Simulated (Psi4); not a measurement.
# A workflow on C2H3F2Ga (SMILES C=[CH][Ga]([F])[F])

Wanted: a series of 10 runs (PBE-D4/def2-SVP, PBE0-D4/def2-TZVP, PBE-D4/def2-TZVPP, r2SCAN-D4/def2-TZVPP, B3LYP-D4/def2-TZVPP, PBE0-D4/def2-TZVPP, wB97M-V/def2-TZVPP, CCSD(T)/def2-TZVPP, and more) of C2H3F2Ga. 

The results are computed with Psi4 1.11.

**1. The molecule**

C2H3F2Ga has 8 atoms, charge 0, and is taken as a singlet. As SMILES, `C=[CH][Ga]([F])[F]`. The shape comes from GFN2-xTB, rattled, which is rough for such elements, and wasn't checked as a minimum. The run starts from this shape.

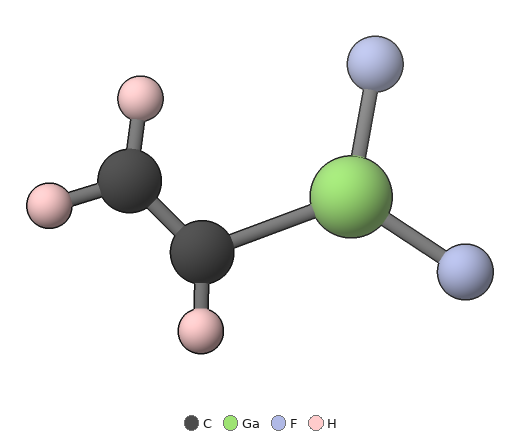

The structure, seen from a chosen angle (carbon dark grey, gallium green, fluorine light blue, hydrogen pink).

**2. A structure relaxation at PBE-D4/def2-SVP (density fitting) (run 1)**

File c2h3f2ga.in:

```
memory 5.5 GB

molecule m {
  0 1
  C      0.369295    -0.353088     1.347870
  C     -0.119273    -0.794085     0.217569
  Ga    -0.198985     0.602250    -1.289558
  F     -0.780236     0.326087    -2.923108
  F      0.261248     2.275363    -1.008849
  H      0.692417     0.651081     1.561093
  H      0.395771    -1.029192     2.191657
  H     -0.469030    -1.699293    -0.085724
  symmetry c1
}

set globals {
  basis                   def2-SVP
  reference               rks
  scf_type                df
  geom_maxiter            60
  max_force_g_convergence 0.0005
}

optimize("pbe-d4")
print_variables()
```

The run is started by

```bash
$ psi4 -n 2 c2h3f2ga.in c2h3f2ga.out
```

c2h3f2ga.out:

```text
Psi4 1.11 release

gradient() will perform analytic gradient computation.

   => Loading Basis Set <=

    Name: DEF2-SVP
    Role: ORBITAL
    Keyword: BASIS

   => PBE-D4(BJ,EEQ)ATM: Empirical Dispersion <=

        a1 =       0.385750
        a2 =       4.806885
       alp =      16.000000
        s6 =       1.000000
        s8 =       0.959481
        s9 =       1.000000
        ga =       3.000000
        gc =       2.000000
        wf =       6.000000

         ---------------------------------------------------------
                                   SCF
                              RKS Reference
                        2 Threads,   5245 MiB Core
         ---------------------------------------------------------

  ==> Geometry <==

    Molecular point group: c1
    Full point group: C1

    Geometry (in Angstrom), charge = 0, multiplicity = 1:

       Center              X                  Y                   Z               Mass
    ------------   -----------------  -----------------  -----------------  -----------------
         C            0.518241987451    -0.913568851299     2.401306409073    12.000000000000
         C            0.029673987451    -1.354565851299     1.271005409073    12.000000000000
         GA          -0.050038012549     0.041769148701    -0.236121590927    68.925573500000
[... 4 lines of this table left out ...]
         H           -0.320083012549    -2.259773851299     0.967712409073     1.007825032230

  Running in c1 symmetry.

  Rotational constants: A =      0.19774  B =      0.08257  C =      0.05826 [cm^-1]
  Rotational constants: A =   5928.18026  B =   2475.40779  C =   1746.60881 [MHz]
  Nuclear repulsion =  348.208356490884853

  Charge       = 0
  Multiplicity = 1
  Electrons    = 64
  Nalpha       = 32
  Nbeta        = 32

  ==> Algorithm <==

  SCF Algorithm Type is DF.
  DIIS enabled.
  MOM disabled.
  Fractional occupation disabled.
  Guess Type is SAD.
  Energy threshold   = 1.00e-08
  Density threshold  = 1.00e-08
  Integral threshold = 1.00e-12

  ==> Primary Basis <==

  Basis Set: DEF2-SVP
    Blend: DEF2-SVP
    Number of shells: 45
    Number of basis functions: 103
    Number of Cartesian functions: 110
    Spherical Harmonics?: true
    Max angular momentum: 2

  ==> DFT Potential <==

   => LibXC <=

    Version 7.1.2

   => Composite Functional: PBE-D4BJEEQATM <=

    PBE GGA Exchange-Correlation Functional

    Deriv               =              1
    GGA                 =           TRUE
    Meta                =          FALSE

    Exchange Hybrid     =          FALSE
    MP2 Hybrid          =          FALSE

   => Exchange Functionals <=

    1.0000     XC_GGA_X_PBE

   => Correlation Functionals <=

    1.0000     XC_GGA_C_PBE

   => LibXC Density Thresholds  <==

    XC_GGA_C_PBE:  1.00E-12
    XC_GGA_X_PBE:  1.00E-15

   => Molecular Quadrature <=

    Radial Scheme          =       TREUTLER
    Pruning Scheme         =           NONE
    Nuclear Scheme         =       TREUTLER

    Blocking Scheme        =         OCTREE
    BS radius alpha        =              1
    Pruning alpha          =              1
    Radial Points          =             75
    Spherical Points       =            302
    Total Points           =         173467
    Total Blocks           =           1365
    Max Points             =            256
    Max Functions          =            101
    Weights Tolerance      =       1.00E-15

   => Loading Basis Set <=

    Name: (DEF2-SVP AUX)
    Role: JKFIT
    Keyword: DF_BASIS_SCF

  ==> Integral Setup <==

  DFHelper Memory: AOs need 0.052 GiB; user supplied 3.490 GiB.
  SCF_SUBTYPE=INCORE selected. In-core MEM_DF algorithm will be used.
  Using in-core AOs.

  ==> MemDFJK: Density-Fitted J/K Matrices <==

    J tasked:                   Yes
    K tasked:                    No
    wK tasked:                   No
    Memory [MiB]:              3573
    Algorithm:                 Core
    Schwarz Cutoff:           1E-12
    Mask sparsity (%):       5.2597
    Fitting Condition:        1E-10

   => Auxiliary Basis Set <=

  Basis Set: (DEF2-SVP AUX)
    Blend: DEF2-UNIVERSAL-JKFIT
    Number of shells: 178
    Number of basis functions: 624
    Number of Cartesian functions: 795
    Spherical Harmonics?: true
    Max angular momentum: 5

  Cached 100.0% of DFT collocation blocks in 0.352 [GiB].

  Minimum eigenvalue in the overlap matrix is 2.7604611264E-03.
  Reciprocal condition number of the overlap matrix is 5.2161238449E-04.
    Using symmetric orthogonalization.

  ==> Pre-Iterations <==

  SCF Guess: Superposition of Atomic Densities via on-the-fly atomic UHF (no occupation information).

   -------------------------
    Irrep   Nso     Nmo
   -------------------------
     A        103     103
   -------------------------
    Total     103     103
   -------------------------

  ==> Iterations <==

                           Total Energy        Delta E     RMS |[F,P]|

   @DF-RKS iter SAD: -2197.96365876813752   -2.19796e+03   0.00000e+00
[... 4 lines left out ...]
   @DF-RKS iter   5: -2201.52817006352734   -2.39812e-01   2.77240e-03 ADIIS/DIIS
[... 4 lines left out ...]
   @DF-RKS iter  10: -2201.56035512668677   -4.77716e-06   1.74080e-05 DIIS
[... 4 lines left out ...]
  Energy and wave function converged.
[... 37 lines left out ...]
    Two-Electron Energy =                1318.0158286656917426
[... 18 lines left out ...]
 Dipole X            :         -1.4134661            1.5353462            0.1218801
[... 125 lines left out ...]
	Measures of convergence in internal coordinates in au.
[... 146 lines left out ...]
   @DF-RKS iter   0: -2201.53671074017848   -2.20154e+03   2.53824e-03
[... 4 lines left out ...]
   @DF-RKS iter   5: -2201.57297681297769   -1.85321e-05   1.22698e-05 DIIS
[... 4 lines left out ...]
   @DF-RKS iter  10: -2201.57297751348278   -1.93722e-10   1.81777e-08 DIIS
[... 18 lines left out ...]
    Nuclear Repulsion Energy =            348.6891940464446407
[... 4 lines left out ...]
    VV10 Nonlocal Energy =                  0.0000000000000000
[... 60 lines left out ...]
    Weights Tolerance      =       1.00E-15
[... 126 lines left out ...]
    Weights Tolerance      =       1.00E-15
[... 41 lines left out ...]
   @DF-RKS iter   3: -2201.57454412980633   -3.06410e-04   5.76664e-05 DIIS
[... 4 lines left out ...]
   @DF-RKS iter   8: -2201.57456332032007   -2.96495e-10   2.85380e-08 DIIS
[... 15 lines left out ...]
  @DF-RKS Final Energy: -2201.57456332032189
[... 7 lines left out ...]
    Empirical Dispersion Energy =          -0.0054732075430767
[... 18 lines left out ...]
 Dipole Z            :         -8.5710082            9.5985538            1.0275456
[... 99 lines left out ...]
	  Convergence Criteria              o    5.00e-04 *             o             o             o
[... 110 lines left out ...]
   @DF-RKS iter   2: -2201.56847184903791    8.54256e-04   6.94085e-04 ADIIS/DIIS
[... 4 lines left out ...]
   @DF-RKS iter   7: -2201.57055129578566   -2.32264e-07   1.76950e-06 DIIS
[... 4 lines left out ...]
  Energy and wave function converged.
[... 18 lines left out ...]
    Two-Electron Energy =                1320.6977116065872906
[... 18 lines left out ...]
 Dipole X            :         -2.5636528            2.2652369           -0.2984159
[... 94 lines left out ...]
	Measures of convergence in internal coordinates in au.
[... 109 lines left out ...]
   @DF-RKS iter   0: -2201.56354634051604   -2.20156e+03   1.74447e-03
[... 4 lines left out ...]
   @DF-RKS iter   5: -2201.57384562507832   -2.40365e-06   7.43231e-06 DIIS
[... 4 lines left out ...]
   @DF-RKS iter  10: -2201.57384587470688   -6.82121e-12   1.60986e-08 DIIS
[... 18 lines left out ...]
    Nuclear Repulsion Energy =            349.8094511607342838
[... 4 lines left out ...]
    VV10 Nonlocal Energy =                  0.0000000000000000
[... 60 lines left out ...]
    Weights Tolerance      =       1.00E-15
[... 126 lines left out ...]
    Weights Tolerance      =       1.00E-15
[... 35 lines left out ...]
   @DF-RKS iter   3: -2201.57480656284588   -7.90713e-05   7.08208e-05 DIIS
[... 4 lines left out ...]
   @DF-RKS iter   8: -2201.57482632766823   -1.67438e-09   9.21973e-08 DIIS
[... 10 lines left out ...]
    Final Occupation by Irrep:
[... 12 lines left out ...]
    DFT Exchange-Correlation Energy =    -107.3210371086935595
[... 18 lines left out ...]
 Dipole Y            :          4.3657969           -5.2133451           -0.8475483
[... 98 lines left out ...]
	   Step    Total Energy     Delta E     Max Force     RMS Force      Max Disp      RMS Disp
[... 105 lines left out ...]
   @DF-RKS iter   1: -2201.57483224132829    9.04051e-04   1.34380e-05 DIIS
[... 4 lines left out ...]
   @DF-RKS iter   6: -2201.57483327999034   -1.07730e-09   1.05930e-07 DIIS
[... 34 lines left out ...]
  @DF-RKS Final Energy: -2201.57483328002627
[... 7 lines left out ...]
    Empirical Dispersion Energy =          -0.0054592446947820
[... 18 lines left out ...]
 Dipole Z            :         -8.5996234            9.6461015            1.0464781
[... 25 lines left out ...]
  Nuclear repulsion =  349.868202071492760

   => Molecular Quadrature <=

    Radial Scheme          =       TREUTLER
    Pruning Scheme         =           NONE
    Nuclear Scheme         =       TREUTLER

    Blocking Scheme        =         OCTREE
    BS radius alpha        =              1
    Pruning alpha          =              1
    Radial Points          =             75
    Spherical Points       =            302
    Total Points           =         173455
    Total Blocks           =           1379
    Max Points             =            256
    Max Functions          =            101
    Weights Tolerance      =       1.00E-15

  -Total Gradient:
     Atom            X                  Y                   Z
    ------   -----------------  -----------------  -----------------
       1       -0.000012663952    -0.000224617461     0.000064307582
       2        0.000033628582     0.000220565189    -0.000055575462
       3       -0.000071015339    -0.000075328976    -0.000002983953
[... 4 lines of this table left out ...]
       8       -0.000058638863    -0.000170963060    -0.000035563026

	total time  =          2 seconds =       0.03 minutes

    			-----------------------------------------

    			 OPTKING 3.0: for geometry optimizations

    			        with contributions from

    			-----------------------------------------

	                            ===> Fragment 1 <==

	 Z (Atomic Numbers)          Masses                          Geom
	       6.000000            12.000000          0.94743541 -1.73176079  4.55695002
	       6.000000            12.000000          0.06817408 -2.40535780  2.26273011
	      31.000000            68.925573         -0.11379240  0.06697927 -0.42444913
[... 4 lines of this table left out ...]
	       1.000000             1.007825         -0.54975426 -4.36382654  1.89999744

	 - Coordinate -           - BOHR/RAD -       - ANG/DEG -
	 R(1,2)           =         2.547602           1.348133
	 R(1,6)           =         2.085130           1.103403
	 R(1,7)           =         2.087713           1.104770
[... 20 lines of this table left out ...]
	 D(7,1,2,8)       =         0.000084           0.004829

	        --- Internal Coordinate Step in ANG or DEG, aJ/ANG or AJ/DEG ---
	-------------------------------------------------------------------------------
	           Coordinate      Previous         Force          Change          New
	           ----------      --------        ------          ------        ------
	               R(1,2)       1.34813       -0.00013       -0.00001       1.34812
	               R(1,6)       1.10340       -0.00041       -0.00008       1.10332
	               R(1,7)       1.10477        0.00059        0.00010       1.10488
[... 20 lines of this table left out ...]
	           D(7,1,2,8)       0.00483       -0.00000       -0.00997      -0.00515
	-------------------------------------------------------------------------------

	                                 ==> Convergence Check <==

	Measures of convergence in internal coordinates in au.

	Criteria marked as inactive (o), active & met (*), and active & unmet ( ).

	----------------------------------------------------------------------------------------------
	   Step    Total Energy     Delta E     Max Force     RMS Force      Max Disp      RMS Disp
	----------------------------------------------------------------------------------------------
	  Convergence Criteria              o    5.00e-04 *             o             o             o
	----------------------------------------------------------------------------------------------
	     7   -2201.57483328   -6.95e-06 o    1.56e-04 *    6.16e-05 o    2.19e-03 o    7.17e-04 o  ~
	----------------------------------------------------------------------------------------------

Next Geometry in Ang
	Fragment 1 (Ang)

	    C   0.5012704400  -0.9162343855   2.4116439602
	    C   0.0368695500  -1.2726158067   1.1972463414
	   Ga  -0.0594625830   0.0355036352  -0.2250386227
[... 4 lines of this table left out ...]
	    H  -0.2900647806  -2.3087956362   1.0053905416

    Final optimized geometry and variables:
    Molecular point group: c1
    Full point group: C1

    Geometry (in Angstrom), charge = 0, multiplicity = 1:

    C            0.501361226364    -0.916408343587     2.411434101456
    C            0.036076171215    -1.272860532266     1.197385208595
    GA          -0.060216347061     0.035443905698    -0.224608807033
[... 4 lines of this table left out ...]
    H           -0.290917427669    -2.309237554395     1.005435347093

  Variable Map:
  ----------------------------------------------------------------------------
  "CURRENT ENERGY"                                 =>   -2201.574833280026
  "CURRENT REFERENCE ENERGY"                       =>   -2201.574833280026
  "DD SOLVATION ENERGY"                            =>       0.000000000000
  "DFT FUNCTIONAL TOTAL ENERGY"                    =>   -2201.569374035331
  "DFT TOTAL ENERGY"                               =>   -2201.574833280026
  "DFT VV10 ENERGY"                                =>       0.000000000000
  "DFT XC ENERGY"                                  =>    -107.321971484300
  "DISPERSION CORRECTION ENERGY"                   =>      -0.005459244695
  "GRID ELECTRONS ALPHA"                           =>      31.999983813502
  "GRID ELECTRONS BETA"                            =>      31.999983813502
  "GRID ELECTRONS TOTAL"                           =>      63.999967627004
  "NUCLEAR REPULSION ENERGY"                       =>     349.868202071493
  "ONE-ELECTRON ENERGY"                            =>   -3763.708092999105
  "OPTIMIZATION ITERATIONS"                        =>       7.000000000000
  "PBE-D4(BJ,EEQ)ATM DISPERSION CORRECTION ENERGY" =>      -0.005459244695
  "PCM POLARIZATION ENERGY"                        =>       0.000000000000
  "PE ENERGY"                                      =>       0.000000000000
  "SCF ITERATION ENERGY"                           =>   -2201.574833280026
  "SCF ITERATIONS"                                 =>       8.000000000000
  "SCF TOTAL ENERGY"                               =>   -2201.574833280026
  "TWO-ELECTRON ENERGY"                            =>    1319.592488376581
  "XC GRID RADIAL POINTS"                          =>      75.000000000000
  "XC GRID SPHERICAL POINTS"                       =>     302.000000000000
  "XC GRID TOTAL POINTS"                           =>  173455.000000000000

  Array Variable Map:
  ----------------------------------------------------------------------------
  "-D GRADIENT"                                    =>       0.000036006178 ... 0.000014693381 8 by 3
  "CURRENT DIPOLE"                                 =>       0.098298940639 ... 1.046478108768 1 by 3
  "CURRENT GRADIENT"                               =>      -0.000012663952 ... -0.000035563026 8 by 3
  "DFT TOTAL GRADIENT"                             =>      -0.000012663952 ... -0.000035563026 8 by 3
  "DISPERSION CORRECTION GRADIENT"                 =>       0.000036006178 ... 0.000014693381 8 by 3
  "PBE-D4(BJ,EEQ)ATM DISPERSION CORRECTION GRADIENT" =>       0.000036006178 ... 0.000014693381 8 by 3
  "SCF DIPOLE"                                     =>       0.098298940639 ... 1.046478108768 1 by 3
  "SCF TOTAL ENERGIES"                             =>   -2201.575736292059 ... -2201.574833280026 1 by 9
  "SCF TOTAL GRADIENT"                             =>      -0.000012663952 ... -0.000035563026 8 by 3

    Psi4 run time: 0:00:54.63

[set-up sections that repeat, and orbital energies of the middle runs, are left out above]
```

On the terminal:

```text
Optimizer: Optimization complete!
```

Wall time 57 s (2 threads of AMD EPYC 7R43 (Zen 3), shared host); peak memory 0.75 GiB.

Step by step:

```csv
step,energy from the first frame kept (eV),largest force (eV/Å)
0,0.0000,5.0984
1,-0.3434,1.5444
2,-0.3866,0.2213
3,-0.2774,0.9596
4,-0.3671,0.4793
5,-0.3937,0.0435
6,-0.3939,0.0120
```

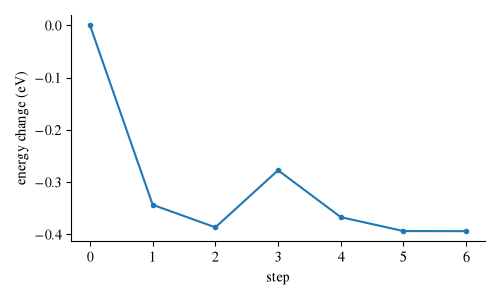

Energy along the run.

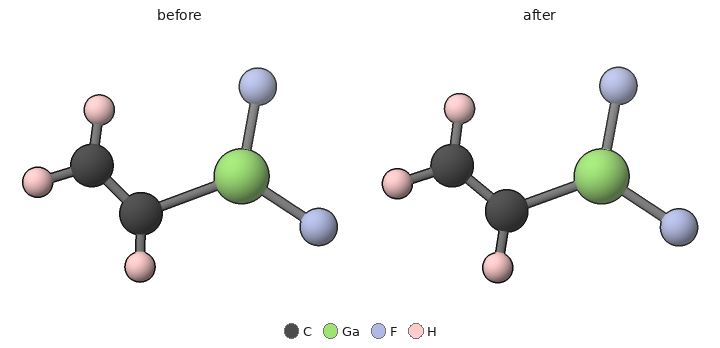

Before and after, at one scale.

After the run. Bond lengths: C1–C2 1.348 Å, C2–Ga3 1.935 Å, Ga3–F4 1.763 Å, Ga3–F5 1.767 Å, C1–H6 1.103 Å, C1–H7 1.105 Å, C2–H8 1.104 Å. Angles: C1–C2–Ga3 120.0°, C2–Ga3–F4 126.3°, C2–Ga3–F5 121.0°, F4–Ga3–F5 112.6°, C1–C2–H8 120.5°, Ga3–C2–H8 119.5°, C2–C1–H6 122.1°, C2–C1–H7 121.7°, H6–C1–H7 116.2°.

[end of part 1 of 3]
